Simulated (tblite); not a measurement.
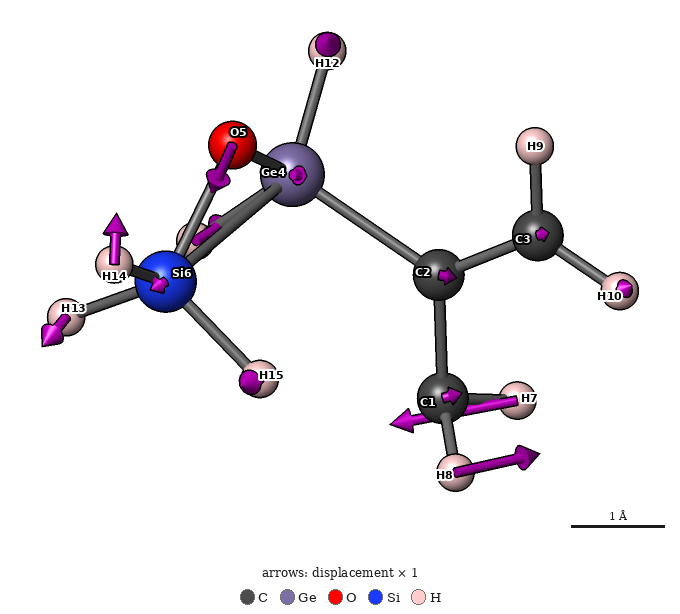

A relaxation of C$_{3}$H$_{9}$GeOSi (multiplicity 2). The starting structure is drawn; purple arrows show the displacements, at their true length. The two geometries are superimposed by the best rigid fit.

Style: ball-and-stick. Shown at a tilt.

Computed with GFN2-xTB geometry optimisation, gas phase in tblite 0.8.0. 

### Describe the change and its energy.

The largest move after the best rigid fit is that of an H atom, 1.42 Å. By element the largest moves are H 1.42 Å, O 0.73 Å, Ge 0.24 Å, C 0.23 Å, Si 0.22 Å. Near-neighbour distances that change, for instance: Ge–Si 2.810 → 3.221 Å, C–C 1.500 → 1.375 Å, O–Si 1.722 → 1.621 Å, C–Ge 1.924 → 1.978 Å. Bond angles that change, for instance: Ge–O–Si 105.8° → 145.9°, C–C–H 110.0° → 121.6°, C–C–H 110.6° → 120.8°. Among other motions, groups turn about Ge–O by about 30°, C–Ge by about 20°, O–Si by about 20°. After 117 geometry steps the energy has fallen by 35.8 kcal/mol.

Time and hardware: the GFN2-xTB geometry optimisation behind this (15 atoms in its input) took 1.3 s on one thread of Intel Xeon Platinum 8259CL, with a peak memory of 0.18 GiB. The host was shared with other jobs.
